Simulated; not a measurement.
# CaZrN2: what a guessed cell relaxes into

Aim: relax a trial structure of CaZrN2 and see where it ends.

Method: DFT PBE, scalar-relativistic, plane waves, PAW.

## Step 1: The starting structure

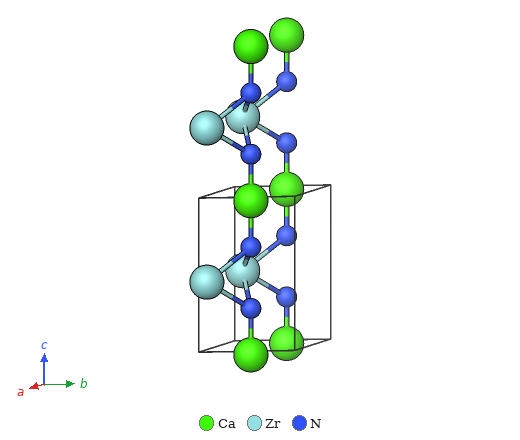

The starting structure, seen slightly off an axis (calcium green, zirconium light teal, nitrogen blue). 2×1×2 cells are drawn. Atoms on the faces are drawn again on the opposite ones.

Coordinates:

```xyz
4
Lattice="3.7382 0.0000 0.0000 -1.8691 3.2373 0.0000 0.0000 0.0000 5.9867" Properties=species:S:1:pos:R:3 pbc="T T T"
Ca    0.0000    2.1582    0.0000
Zr    1.8691    1.0791    2.9934
N     0.0000    2.1582    1.8044
N     0.0000    2.1582    4.1823
```

The cell is invented: random cell by space group and Wyckoff sites (P-6m2, No. 187). Lengths come from tabulated atomic sizes and are only a guess.

## Step 2: A first look at the guess

File input.yaml:

```yaml
crystal:
  lattice:
    - [3.73816557, 0.0, 0.0]
    - [-1.86908279, 3.23734635, 0.0]
    - [0.0, 0.0, 5.98671878]
  atoms:
    - { symbol: Ca, position: [0.33333333, 0.66666667, 0.0] }
    - { symbol: Zr, position: [0.66666667, 0.33333333, 0.5] }
    - { symbol: "N", position: [0.33333333, 0.66666667, 0.30140428] }
    - { symbol: "N", position: [0.33333333, 0.66666667, 0.69859572] }
basis:
  ecutwfc: 420
kpoints:
  mp_grid: { grid: [6, 6, 4] }
hamiltonian:
  xc: pbe
scf:
  occupations: { method: gaussian, width: 0.1 }
  lower_state_search: "off"
output:
  forces: true
  stress: true
  eigenvalues: true
```

Run with:

```sh
> dft run input.yaml --threads 1 --pin off --max-ram 2560MiB --backend cpu --events-out ev --progress --plain --runs-dir out
```

What it wrote, shortened:

```text
Warning: RAYON_NUM_THREADS=1 ignored (pool sized by the plan → 1); use --threads N
[...]
Pseudopotentials: kind: paw
Pseudopotential: Ca, paw, valence charge 10, recommended cutoff 420 eV (normal), Ca.paw
Pseudopotential: Zr, paw, valence charge 12, recommended cutoff 420 eV (normal), Zr.paw
Pseudopotential: N, paw, valence charge 5, recommended cutoff 420 eV (normal), N.paw
Functional definition: PBE
[...]
Crystal: 4 atoms, lattice volume = 72.450 Å³
Basis set: ecut = 420 eV, 1413 PW (Γ), exchange–correlation on 50×50×90 points (8 copies of the dense FFT grid, shifted against one another)
Bands: 20, of which v1, the nominal top of the filled ones, is band 16 counted from 1 (15 counted from 0)
Symmetry: 12 space group operations
Space group: P-6m2 (ITA 187), of the structure as read, at distance tolerance 4.2e-5 Å
k-points: 21 of 144 (time reversal used)
[...]
SCF iter   1: F=—  HF=-6767.861645 eV  |F-HF|=—  |Δ(HF+E_count)|=         —  Δρ=2.08e-2  dr2=4.43e-1  ethr=1.77e-3  ⟨swp⟩=5.6  Hψ=2173  notcnv=0
[...]
SCF iter   7: F=-6767.792051 eV  HF=-6767.792051 eV  |F-HF|=4.51e-8  |Δ(HF+E_count)|=   5.87e-7  Δρ=9.02e-6  dr2=9.70e-8  ethr=3.13e-10  ⟨swp⟩=6.0  Hψ=2049  notcnv=0
[...]
SCF converged after 7 iterations
Free energy (F): -6767.792051 eV
[...]
E sigma→0 (E₀):  -6767.790894 eV
Entropy (-TS):   -0.002314 eV (-0.579 meV/atom)
Fermi energy:    8.979205 eV
[...]
--- Forces (eV/Å), atoms counted from 1 ---
  atom   1  Ca     0.00000000    -0.00000000     0.00000000
  atom   2  Zr     0.00000000    -0.00000000     0.00000000
  atom   3  N      0.00000000    -0.00000000     7.10915183
  atom   4  N      0.00000000    -0.00000000    -7.10915183
[...]
--- Stress (GPa, compression-positive) ---
      -18.439180      -0.000000       0.000000
        0.000000     -18.439180       0.000000
        0.000000       0.000000      35.979614
  P = ⅓ Tr σ = -0.2996 GPa (-2.996 kbar)
--- Band table (eV; the first three rows and the last of 21) ---
  k-point 0: bands = ["-41.0038", "-30.3956", "-18.9130", "-18.9003", "-18.9003", "-13.0445", "-11.3816", "-11.3816", "-5.7251", "-2.3356", "3.7706", "5.4848", "5.4848", "6.1253", "6.1253", "7.2222", "10.4534", "10.9092", "11.4598", "11.4599"]
[...]
```

Wall time 2.1 s (1 thread of Intel Xeon Platinum 8488C (Sapphire Rapids), shared host); peak memory 0.41 GiB.

From the probe: pressure -0.3 GPa, largest force 7.11 eV/Å, gap on this mesh none (metal). A cheap, loose relaxation comes first.

## Step 3: A loose first relaxation

input.yaml: that of step 2 with these lines changed.

```diff
@@ -23 +23,6 @@
   eigenvalues: true
+relax:
+  adjacent_minimum: "off"
+  f_tol: 0.04
+  max_steps: 70
+  cell: { stress_tol: 0.4 }
```

Run with:

```sh
> dft run input.yaml --threads 1 --pin off --max-ram 2560MiB --backend cpu --events-out ev --progress --plain --runs-dir out
```

What it wrote:

```text
Warning: RAYON_NUM_THREADS=1 ignored (pool sized by the plan → 1); use --threads N
Engine: dft, x86_64-unknown-linux-gnu
Pseudopotentials: kind: paw
Pseudopotential: Ca, paw, valence charge 10, recommended cutoff 420 eV (normal), Ca.paw
Pseudopotential: Zr, paw, valence charge 12, recommended cutoff 420 eV (normal), Zr.paw
Pseudopotential: N, paw, valence charge 5, recommended cutoff 420 eV (normal), N.paw
Functional definition: PBE
  parameter kappa = 0.804
  parameter beta = 0.06672455060314922
  exchange = pbe_x(kappa = kappa, mu = beta*pi^2/3)
  correlation = pbe_c(beta = beta)
Crystal: 4 atoms, lattice volume = 72.450 Å³
Basis set: ecut = 420 eV, 1413 PW (Γ), exchange–correlation on 50×50×90 points (8 copies of the dense FFT grid, shifted against one another)
Bands: 20, of which v1, the nominal top of the filled ones, is band 16 counted from 1 (15 counted from 0)
Symmetry: 12 space group operations
Space group: P-6m2 (ITA 187), of the structure as read, at distance tolerance 4.2e-5 Å
k-points: 21 of 144 (time reversal used)
Non-local potential: Ca, projectors of the file, l = 0: 3, l = 1: 2, l = 2: 2
Non-local potential: Zr, projectors of the file, l = 0: 3, l = 1: 2, l = 2: 2, l = 3: 2
Non-local potential: N, projectors of the file, l = 0: 2, l = 1: 2, l = 2: 1
PAW form: soft (Blöchl's): semilocal exchange-correlation on the pseudo side does not see the compensation charge
PAW one-centre angular grid: Ca, 110 points (default); XC on 64 Gauss nodes
PAW one-centre angular grid: Zr, 590 points (default); XC on 64 Gauss nodes
PAW one-centre angular grid: N, 110 points (default); XC on 64 Gauss nodes
Initial density: superposition of atomic densities (neutral atoms: chi_scale 0, normalization atom), corrected by the library's trained network
Initial wavefunctions: pseudopotential atomic-orbital guess
Functional: x = pbe(κ = 0.804, μ = 0.2195149727645171), c = pbe(β = 0.06672455060314922)
SCF iter   1: F=—  HF=-6767.861644 eV  |F-HF|=—  |Δ(HF+E_count)|=         —  Δρ=2.08e-2  dr2=4.43e-1  ethr=1.77e-3  ⟨swp⟩=5.6  Hψ=2173  notcnv=0
preconditioner: auto → Resta (q_TF=auto, 2.381 Å⁻¹)  ε∞=7.0  [insulator: Δε(μ)=0.387 eV  Ē_g=7.150 eV  σ=0.100 eV  W_gap=0.96  n_scr=22 (ndim 8)  ℏωp=17.5 eV  f_vac=0.000  D(μ)=0.44/eV (n_scr^D=0)  ε∞_Penn≈7.0]
SCF iter   2: F=—  HF=-6767.798775 eV  |F-HF|=—  |Δ(HF+E_count)|=   6.29e-2  Δρ=7.49e-3  dr2=6.15e-2  ethr=1.38e-3  ⟨swp⟩=2.0  Hψ=654  notcnv=0
SCF iter   3: F=—  HF=-6767.792270 eV  |F-HF|=—  |Δ(HF+E_count)|=   6.50e-3  Δρ=2.72e-3  dr2=7.84e-3  ethr=1.92e-4  ⟨swp⟩=2.0  Hψ=475  notcnv=0
SCF iter   4: F=—  HF=-6767.792039 eV  |F-HF|=—  |Δ(HF+E_count)|=   2.31e-4  Δρ=5.12e-4  dr2=2.70e-4  ethr=2.45e-5  ⟨swp⟩=2.5  Hψ=561  notcnv=0
SCF iter   5: F=—  HF=-6767.792127 eV  |F-HF|=—  |Δ(HF+E_count)|=   8.78e-5  Δρ=1.58e-4  dr2=2.08e-5  ethr=8.45e-7  ⟨swp⟩=2.2  Hψ=617  notcnv=0
SCF iter   6: F=—  HF=-6767.792050 eV  |F-HF|=—  |Δ(HF+E_count)|=   7.66e-5  Δρ=2.88e-5  dr2=4.97e-7  ethr=6.52e-8  ⟨swp⟩=2.1  Hψ=567  notcnv=0
SCF iter   7: F=-6767.792051 eV  HF=-6767.792051 eV  |F-HF|=4.52e-8  |Δ(HF+E_count)|=   5.87e-7  Δρ=9.03e-6  dr2=9.72e-8  ethr=3.13e-10  ⟨swp⟩=6.0  Hψ=2049  notcnv=0
SCF 1 converged in 7 iterations: F = -6767.792051 eV  dr2 = 9.72e-8
relax step   1: F+E_penalty+E_count = -6767.79205094 eV  Δ(F+E_penalty+E_count) = +0.000e0 eV  max|allowed force component| = 7.109e0 eV/Å  Δτ_max = 0.0000 Å  P = -0.300 GPa  Ω = 72.450 Å³  (7 SCF iters, dr2 threshold 1.00e-7 eV, accepted)
Crystal: 4 atoms, lattice volume = 65.319 Å³
Basis set: ecut = 420 eV, 1285 PW (Γ), exchange–correlation on 50×50×90 points (8 copies of the dense FFT grid, shifted against one another)
Initial density: handed on by an earlier stage of this run
Initial wavefunctions: those handed on with the density
iter 1 solved again at ethr=2.82e-4 eV; its pass at ethr=3.10e-3 eV (dr2=9.03e-2 eV) is discarded
SCF iter   1: F=—  HF=-6769.707532 eV  |F-HF|=—  |Δ(HF+E_count)|=         —  Δρ=1.61e-2  dr2=9.10e-2  ethr=2.82e-4  ⟨swp⟩=1.0  Hψ=2848  notcnv=0
preconditioner: auto → Resta (q_TF=auto, 2.422 Å⁻¹)  ε∞=6.5  [insulator: Δε(μ)=0.224 eV  Ē_g=7.856 eV  σ=0.100 eV  W_gap=0.89  n_scr=22 (ndim 8)  ℏωp=18.4 eV  f_vac=0.000  D(μ)=0.74/eV (n_scr^D=2)  ε∞_Penn≈6.5]
SCF iter   2: F=—  HF=-6769.695058 eV  |F-HF|=—  |Δ(HF+E_count)|=   1.25e-2  Δρ=8.11e-3  dr2=2.63e-2  ethr=2.82e-4  ⟨swp⟩=1.1  Hψ=422  notcnv=0
SCF iter   3: F=—  HF=-6769.691396 eV  |F-HF|=—  |Δ(HF+E_count)|=   3.66e-3  Δρ=1.33e-3  dr2=1.57e-3  ethr=8.21e-5  ⟨swp⟩=2.3  Hψ=586  notcnv=0
SCF iter   4: F=—  HF=-6769.691415 eV  |F-HF|=—  |Δ(HF+E_count)|=   1.96e-5  Δρ=3.92e-4  dr2=1.23e-4  ethr=4.90e-6  ⟨swp⟩=2.6  Hψ=606  notcnv=0
SCF iter   5: F=—  HF=-6769.691538 eV  |F-HF|=—  |Δ(HF+E_count)|=   1.22e-4  Δρ=7.45e-5  dr2=2.86e-6  ethr=3.85e-7  ⟨swp⟩=2.3  Hψ=611  notcnv=0
SCF iter   6: F=-6769.691540 eV  HF=-6769.691540 eV  |F-HF|=5.11e-8  |Δ(HF+E_count)|=   2.31e-6  Δρ=1.10e-5  dr2=7.61e-8  ethr=1.25e-9  ⟨swp⟩=5.9  Hψ=1966  notcnv=0
SCF 2 converged in 6 iterations: F = -6769.691540 eV  dr2 = 7.61e-8
relax step   2: F+E_penalty+E_count = -6769.69153990 eV  Δ(F+E_penalty+E_count) = -1.899e0 eV  max|allowed force component| = 3.388e0 eV/Å  Δτ_max = 0.1278 Å  P = +5.340 GPa  Ω = 65.319 Å³  energy of the carried Pulay correction = +1.188e-2 eV  (6 SCF iters, dr2 threshold 4.00e-7 eV, accepted)
Crystal: 4 atoms, lattice volume = 64.989 Å³
Basis set: ecut = 420 eV, 1275 PW (Γ), exchange–correlation on 50×50×90 points (8 copies of the dense FFT grid, shifted against one another)
iter 1 solved again at ethr=4.43e-4 eV; its pass at ethr=3.10e-3 eV (dr2=1.42e-1 eV) is discarded
SCF iter   1: F=—  HF=-6770.479146 eV  |F-HF|=—  |Δ(HF+E_count)|=         —  Δρ=1.51e-2  dr2=1.43e-1  ethr=4.43e-4  ⟨swp⟩=1.0  Hψ=2848  notcnv=0
preconditioner: auto → Kerker (q_TF=auto, 2.424 Å⁻¹)  [metal: Δε(μ)=0.072 eV  Ē_g=11.960 eV  σ=0.100 eV  W_gap=0.36  n_scr=22 (ndim 8)  ℏωp=21.6 eV  f_vac=0.000  D(μ)=4.72/eV (n_scr^D=36)]
SCF iter   2: F=—  HF=-6770.451369 eV  |F-HF|=—  |Δ(HF+E_count)|=   2.78e-2  Δρ=7.55e-3  dr2=3.95e-2  ethr=4.43e-4  ⟨swp⟩=1.9  Hψ=461  notcnv=0
SCF iter   3: F=—  HF=-6770.442390 eV  |F-HF|=—  |Δ(HF+E_count)|=   8.98e-3  Δρ=1.74e-3  dr2=3.07e-3  ethr=1.23e-4  ⟨swp⟩=2.0  Hψ=553  notcnv=0
SCF iter   4: F=—  HF=-6770.442336 eV  |F-HF|=—  |Δ(HF+E_count)|=   5.37e-5  Δρ=4.05e-4  dr2=3.04e-4  ethr=9.60e-6  ⟨swp⟩=1.4  Hψ=428  notcnv=0
SCF iter   5: F=—  HF=-6770.442444 eV  |F-HF|=—  |Δ(HF+E_count)|=   1.08e-4  Δρ=1.37e-4  dr2=1.83e-5  ethr=9.51e-7  ⟨swp⟩=2.0  Hψ=490  notcnv=0
SCF iter   6: F=—  HF=-6770.442446 eV  |F-HF|=—  |Δ(HF+E_count)|=   2.18e-6  Δρ=4.60e-5  dr2=1.67e-6  ethr=5.71e-8  ⟨swp⟩=2.6  Hψ=677  notcnv=0
SCF iter   7: F=-6770.442447 eV  HF=-6770.442447 eV  |F-HF|=5.40e-8  |Δ(HF+E_count)|=   3.64e-7  Δρ=1.65e-5  dr2=1.98e-7  ethr=1.25e-9  ⟨swp⟩=5.0  Hψ=1811  notcnv=0
SCF 3 converged in 7 iterations: F = -6770.442447 eV  dr2 = 1.98e-7
relax step   3: F+E_penalty+E_count = -6770.44244652 eV  Δ(F+E_penalty+E_count) = -7.509e-1 eV  max|allowed force component| = 3.680e-1 eV/Å  Δτ_max = 0.0752 Å  P = +5.166 GPa  Ω = 64.989 Å³  energy of the carried Pulay correction = +1.246e-2 eV  (7 SCF iters, dr2 threshold 4.00e-7 eV, accepted)
[... 12 lines left out ...]
relax step   4: F+E_penalty+E_count = -6770.67296133 eV  Δ(F+E_penalty+E_count) = -2.305e-1 eV  max|allowed force component| = 3.587e-1 eV/Å  Δτ_max = 0.0101 Å  P = +0.226 GPa  Ω = 67.648 Å³  energy of the carried Pulay correction = +7.867e-3 eV  (7 SCF iters, dr2 threshold 4.00e-7 eV, accepted)
[... 14 lines left out ...]
relax step   5: F+E_penalty+E_count = -6770.76675799 eV  Δ(F+E_penalty+E_count) = -9.380e-2 eV  max|allowed force component| = 3.004e-1 eV/Å  Δτ_max = 0.0553 Å  P = -2.576 GPa  Ω = 67.308 Å³  energy of the carried Pulay correction = +8.444e-3 eV  (8 SCF iters, dr2 threshold 4.00e-7 eV, accepted)
[... 11 lines left out ...]
relax step   6: F+E_penalty+E_count = -6770.79163422 eV  Δ(F+E_penalty+E_count) = -2.488e-2 eV  max|allowed force component| = 8.380e-2 eV/Å  Δτ_max = 0.0176 Å  P = +0.344 GPa  Ω = 66.283 Å³  energy of the carried Pulay correction = +1.020e-2 eV  (6 SCF iters, dr2 threshold 4.00e-7 eV, accepted)
[... 11 lines left out ...]
relax step   7: F+E_penalty+E_count = -6770.79240139 eV  Δ(F+E_penalty+E_count) = -7.672e-4 eV  max|allowed force component| = 8.985e-3 eV/Å  Δτ_max = 0.0044 Å  P = -0.001 GPa  Ω = 66.338 Å³  energy of the carried Pulay correction = +1.011e-2 eV  (6 SCF iters, dr2 threshold 4.00e-7 eV, accepted)
[... 12 lines left out ...]
relax step   8: F+E_penalty+E_count = -6770.80811963 eV  Δ(F+E_penalty+E_count) = -1.572e-2 eV  max|allowed force component| = 1.856e-2 eV/Å  Δτ_max = 0.0000 Å  P = +0.185 GPa  Ω = 66.338 Å³  stress off target by 8.35e-1 GPa  SCF on the basis re-selected at this cell (its energy is not comparable with the rows above)  (6 SCF iters)
[... 13 lines left out ...]
relax step   9: F+E_penalty+E_count = -6770.80849428 eV  Δ(F+E_penalty+E_count) = -3.746e-4 eV  max|allowed force component| = 7.486e-3 eV/Å  Δτ_max = 0.0006 Å  P = +0.008 GPa  Ω = 66.379 Å³  energy of the carried Pulay correction = -6.185e-5 eV  (6 SCF iters, dr2 threshold 4.00e-7 eV, accepted)
iter 1 solved again at ethr=2.73e-6 eV; its pass at ethr=3.10e-3 eV (dr2=8.74e-4 eV) is discarded
SCF iter   1: F=—  HF=-6770.808568 eV  |F-HF|=—  |Δ(HF+E_count)|=         —  Δρ=1.18e-5  dr2=1.99e-8  ethr=2.73e-6  ⟨swp⟩=2.2  Hψ=3179  notcnv=0
eigensolver tolerance schedule: the retry pair's looser diagonalisation over-reported the residual by 44014.86 of it (diagonalisation noise at an unbounded share of the residual, at the tolerance the schedule requests for it); recorded, not acted on — ethr = c·dr2/N_el stays at c = 1.0e-1
preconditioner: auto → Kerker (q_TF=auto, 2.416 Å⁻¹)  [metal: Δε(μ)=0.081 eV  Ē_g=7.070 eV  σ=0.100 eV  W_gap=0.42  n_scr=22 (ndim 8)  ℏωp=18.2 eV  f_vac=0.000  D(μ)=2.76/eV (n_scr^D=22)]
SCF iter   2: F=—  HF=-6770.808551 eV  |F-HF|=—  |Δ(HF+E_count)|=   1.75e-5  Δρ=7.39e-6  dr2=1.73e-8  ethr=6.20e-11  ⟨swp⟩=3.2  Hψ=1017  notcnv=0
SCF iter   3: F=—  HF=-6770.808551 eV  |F-HF|=—  |Δ(HF+E_count)|=   1.85e-8  Δρ=4.71e-6  dr2=5.87e-9  ethr=5.40e-11  ⟨swp⟩=1.0  Hψ=420  notcnv=0
iter 4 did not close the SCF: its close was put off for the readings that it lacked (scf_convergence_deferred on its scf_iter line)
SCF iter   4: F=-6770.808551 eV  HF=-6770.808551 eV  |F-HF|=3.18e-11  |Δ(HF+E_count)|=   1.50e-8  Δρ=5.16e-7  dr2=2.00e-10  ethr=1.84e-11  ⟨swp⟩=2.1  Hψ=571  notcnv=0
iter 5 did not close the SCF: its close was put off for the readings that it lacked (scf_convergence_deferred on its scf_iter line)
SCF iter   5: F=-6770.808551 eV  HF=-6770.808551 eV  |F-HF|=9.09e-13  |Δ(HF+E_count)|=  1.18e-11  Δρ=1.99e-7  dr2=3.12e-11  ethr=1.00e-12  ⟨swp⟩=1.6  Hψ=523  notcnv=0
SCF iter   6: F=-6770.808551 eV  HF=-6770.808551 eV  |F-HF|=9.09e-13  |Δ(HF+E_count)|=  8.19e-12  Δρ=3.55e-8  dr2=6.39e-13  ethr=1.00e-12  ⟨swp⟩=1.8  Hψ=1064  notcnv=0
SCF 10 converged in 6 iterations: F = -6770.808551 eV  dr2 = 6.39e-13
relax step  10: F+E_penalty+E_count = -6770.80855095 eV  Δ(F+E_penalty+E_count) = -5.668e-5 eV  max|allowed force component| = 7.528e-3 eV/Å  Δτ_max = 0.0000 Å  P = +0.010 GPa  Ω = 66.379 Å³  stress off target by 1.02e-1 GPa  SCF on the basis re-selected at this cell (its energy is not comparable with the rows above)  (6 SCF iters)
basis re-selected at this cell: Δ(F+E_penalty+E_count) = -5.668e-5 eV, ΔP = +0.002 GPa vs the last step (what re-selecting the basis moved, of the pressure what is left beyond the Pulay correction that the steps carried, after the strain that the cell walked since its last selection, with what the two solves' SCF thresholds leave and, on support functions, any second-order correction that the steps lacked; it is no measure of the basis error at this ecutwfc). This SCF's stress stands 1.02e-1 GPa from its target on what of the cell is left free (relax.cell.stress_tol is 4.00e-1 GPa) and its largest allowed force component is 7.53e-3 eV/Å (relax.f_tol is 4.00e-2 eV/Å): within both
SCF converged after 6 iterations
Free energy (F): -6770.808551 eV
Harris-Foulkes:  -6770.808551 eV  (|F-HF|=9.09e-13)
Internal energy: -6770.794743 eV  (E = F + TS)
E sigma→0 (E₀):  -6770.801647 eV
Entropy (-TS):   -0.013808 eV (-3.452 meV/atom)
Fermi energy:    9.841522 eV
--- Per-component energies (eV) ---
  E_band       = -237.652776
  E_kinetic    = 870.613567
  E_local      = -1978.577072  (includes V_loc(G=0)·N_el)
  E_nonlocal   = 233.326190
  E_hartree    = 666.802763
  E_xc         = -419.894789
  E_vxc        = -515.859845  (∫ρ·V_xc dr)
  E_paw        = -4065.008913  (= ΣΔE_a)
  E_vpaw       = -180.761347  (= ΣTr[D̂ρ^β])
  E_aug_tail   = 0.000193  (compensation charges beyond the density's cutoff)
  E_ewald      = -2078.056683
  E_smearing   = -0.013808  (= −TS)
  E_closure    = -0.000000  (closes the sum)
  Σ components = -6770.808551   (vs F -6770.808551, Δ=0.00e0)
--- Forces (eV/Å), atoms counted from 1 ---
  atom   1  Ca    -0.00000000     0.00000000     0.00000000
  atom   2  Zr    -0.00000000     0.00000000     0.00000000
  atom   3  N     -0.00000000     0.00000000    -0.00752838
  atom   4  N     -0.00000000     0.00000000     0.00752838
  max |Σ_I F_I| component: 1.57e-16 eV/Å
--- Stress (GPa, compression-positive) ---
        0.066302       0.000000      -0.000000
        0.000000       0.066302      -0.000000
       -0.000000      -0.000000      -0.101837
  P = ⅓ Tr σ = 0.0103 GPa (0.103 kbar)
--- Band table (eV; the first three rows and the last of 21) ---
  k-point 0: bands = ["-38.9802", "-30.8514", "-17.0776", "-16.7803", "-16.7803", "-11.8543", "-11.8543", "-11.7677", "-4.3563", "-2.0077", "4.7146", "6.9523", "6.9523", "8.2292", "8.2702", "8.2702", "9.9612", "12.8548", "13.0865", "13.0865"]
  k-point 1: bands = ["-38.9802", "-30.8515", "-17.0762", "-16.7803", "-16.7803", "-11.8543", "-11.8543", "-11.7760", "-4.2254", "-2.2245", "5.1148", "6.9215", "6.9215", "7.9797", "8.3310", "8.3310", "9.6553", "13.0544", "13.0544", "13.1173"]
  k-point 2: bands = ["-38.9802", "-30.8515", "-17.0748", "-16.7803", "-16.7803", "-11.8543", "-11.8543", "-11.7843", "-4.0659", "-2.4644", "5.6484", "6.8928", "6.8928", "7.5168", "8.3907", "8.3907", "9.4934", "13.0360", "13.0360", "13.1836"]
  k-point 20: bands = ["-38.9132", "-30.7762", "-17.2899", "-17.1329", "-16.9186", "-12.1921", "-12.1910", "-11.6749", "-2.9242", "-2.7214", "5.8111", "6.5637", "6.9842", "7.0562", "8.3079", "8.7674", "11.1113", "11.6529", "11.7953", "12.1556"]
--- Relaxed structure (8 steps of the walk, 8 accepted, 2 SCFs on fresh bases) ---
  F+E_penalty+E_count = -6770.80855095 eV   max|allowed force component| = 7.528e-3 eV/Å   (the final SCF, on the basis selected at the relaxed cell)
  cell:  # Å, volume = 66.3793 Å³
    - [3.3657602081823788, 2.5991659465895548e-9, 0.0]
    - [-1.6828801063421333, 2.9148338420331577, 0.0]
    - [0.0, 0.0, 6.76606090311956]
  atoms:
    - { symbol: Ca, position: [0.3333333333333332, 0.6666666666666665, -3.62202472615727e-20] }
    - { symbol: Zr, position: [0.6666666666666666, 0.3333333333333333, 0.5] }
    - { symbol: N, position: [0.3333333333333332, 0.6666666666666665, 0.32647329789993557] }
    - { symbol: N, position: [0.3333333333333332, 0.6666666666666665, 0.6735267021000646] }
```

Run time: 23 s. Hardware: 1 thread of Intel Xeon Platinum 8488C (Sapphire Rapids), shared host; peak memory 0.43 GiB.

Relaxation path:

| step | energy from step 1 (eV/cell) | largest force component (eV/Å) | pressure (GPa) | volume (Å³) |
| --- | --- | --- | --- | --- |
| 1 | 0.0000 | 7.1092 | -0.30 | 72.45 |
| 2 | -1.8995 | 3.3879 | 5.34 | 65.32 |
| 3 | -2.6504 | 0.3680 | 5.17 | 64.99 |
| 4 | -2.8809 | 0.3587 | 0.23 | 67.65 |
| 5 | -2.9747 | 0.3004 | -2.58 | 67.31 |
| 6 | -2.9996 | 0.0838 | 0.34 | 66.28 |
| 7 | -3.0003 | 0.0090 | 0.00 | 66.34 |
| 8 | -3.0161 | 0.0186 | 0.19 | 66.34 |
| 9 | -3.0164 | 0.0075 | 0.01 | 66.38 |
| 10 | -3.0165 | 0.0075 | 0.01 | 66.38 |

Step 1 is the start. Steps 8, 10 each repeat the geometry before them on a plane-wave basis chosen anew, so the energy can jump there without any move.

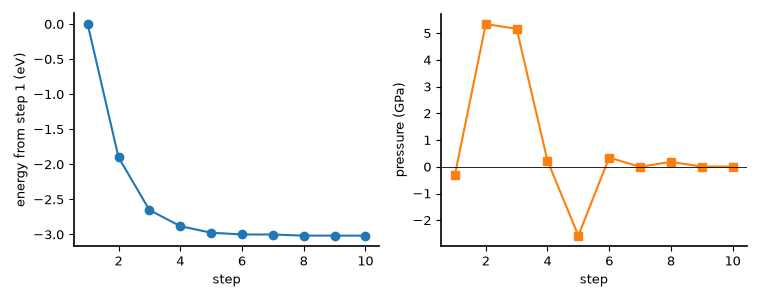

Energy and pressure along the relaxation.

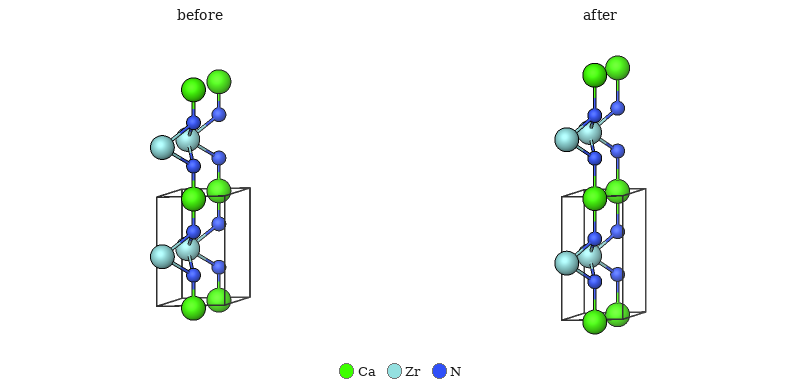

Before and after, at one scale.

|  | before | after | change |
| --- | --- | --- | --- |
| a (Å) | 3.738 | 3.366 | -10.0 % |
| b (Å) | 3.738 | 3.366 | -10.0 % |
| c (Å) | 5.987 | 6.766 | +13.0 % |
| volume (Å³/atom) | 18.11 | 16.59 | -8.4 % |
| shortest distance (Å) | 1.804 | 2.209 | +22.4 % |
| space group (0.01 Å) | P-6m2 | P-6m2 | same |

The run keeps the 12 symmetry operations of the start, so it could not have lowered the symmetry.

(Part 1 of 2 ends here.)
